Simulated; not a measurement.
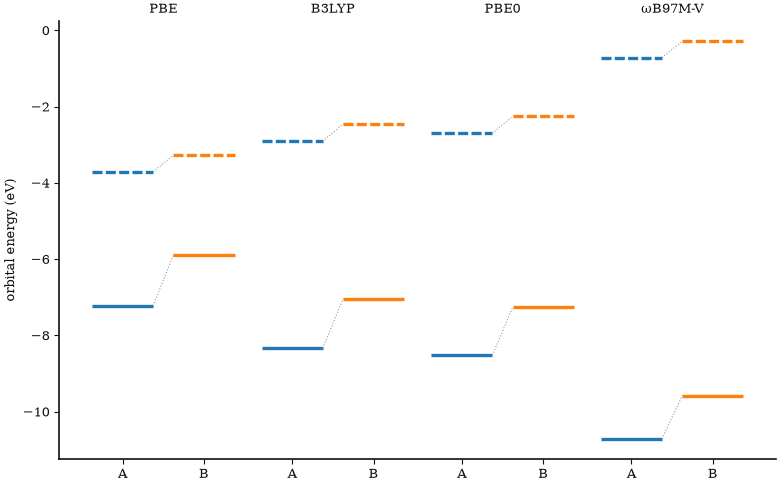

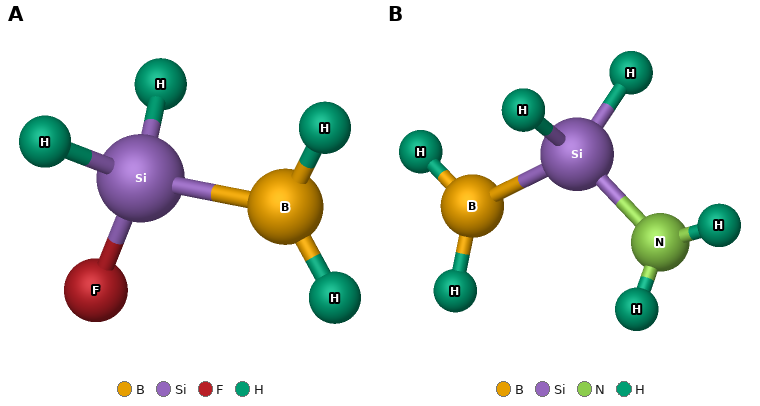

One change: A, BSiH₄F (SMILES B[SiH2]F), becomes B, BSiNH₆ (SMILES B[SiH2]N). F on Si is replaced by NH₂. HOMO (solid) and LUMO (dashed) computed in def2-TZVPP at PBE0-D4/def2-TZVP geometries, both minima by their frequencies, gas phase.

> What does the change do to HOMO and LUMO?

PBE: the HOMO rises by 1.34 eV, the LUMO rises by 0.44 eV, and the separation goes from 3.51 to 2.62 eV. B3LYP: the HOMO rises by 1.30 eV, the LUMO rises by 0.45 eV, and the separation goes from 5.43 to 4.58 eV. PBE0: the HOMO rises by 1.26 eV, the LUMO rises by 0.45 eV, and the separation goes from 5.82 to 5.01 eV. ωB97M-V: the HOMO rises by 1.13 eV, the LUMO rises by 0.43 eV, and the separation goes from 10.00 to 9.29 eV.

> Do the functionals agree on the effect?

They agree on the direction for both levels; the HOMO shift lies between 1.13 and 1.34 eV and the LUMO shift between 0.43 and 0.45 eV, while the separations themselves differ by up to 6.7 eV between functionals.
